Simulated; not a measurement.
For Ac in [Rn] 6d1 7s2, the spin moment of the 6d shell is fixed at a series of values. Computed with the in-house radial solver: non-relativistic Kohn-Sham, PBE, spin-polarised, spherical densities, point nucleus. Wanted, and plotted below: the energy and the exchange splitting.

The energy falls with the moment, to −0.116 eV at M = 1 μB, the largest moment run; with one electron or hole in the shell the exact energy would hardly depend on M, so most of the fall is the functional's fractional-spin error. A fit E = −I M²/4 gives an exchange integral I of about 0.46 eV, and the exchange splitting grows nearly in proportion to M, to 0.462 eV (0.46 eV per μB).

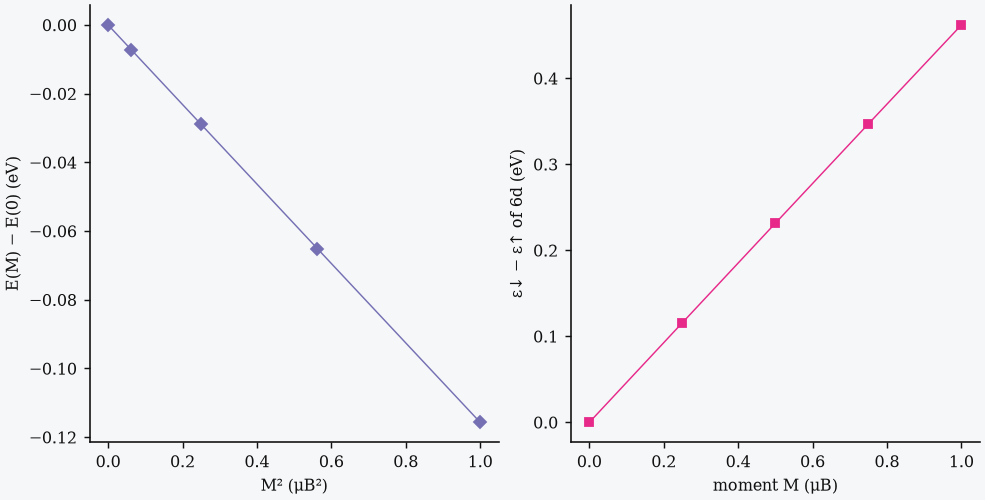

Timing: 5 timed runs behind this took 0.32 to 0.33 s of wall time each (median 0.33 s), on one thread (processor not recorded).
